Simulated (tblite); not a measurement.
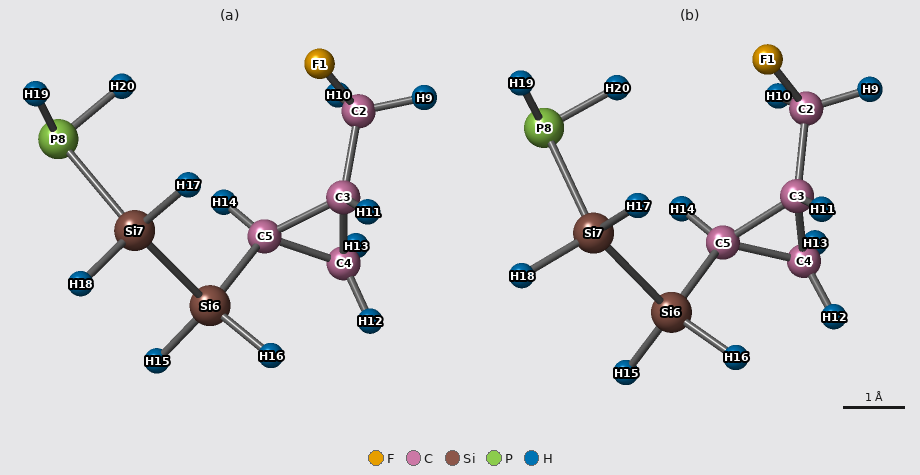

The structure of C4H12FPSi2 before (left) and after (right) a relaxation, at one scale.

Style: ball-and-stick. Shown at a tilt.

Level of theory: tblite, GFN2-xTB geometry optimisation, gas phase. 

> What changed between the two?

After 120 geometry steps the energy has fallen by 0.169 eV. The atom that moves furthest after the best rigid fit is H20 (0.60 Å). By element the largest moves are H 0.60 Å, P 0.48 Å, C 0.21 Å, F 0.21 Å, Si 0.13 Å. Near-neighbour distances that change, for instance: P8–H19 1.420 → 1.381 Å, P8–H20 1.415 → 1.377 Å, F1–C2 1.355 → 1.381 Å, C3–C4 1.517 → 1.495 Å. Bond angles that change, for instance: Si7–Si6–H15 110.5° → 115.1°, P8–Si7–H17 106.8° → 111.3°, C3–C5–H14 118.8° → 114.5°. Cost: 2.1 s on 1 thread of Intel(R) Xeon(R) Platinum 8375C CPU @ 2.90GHz, with other jobs on the host.
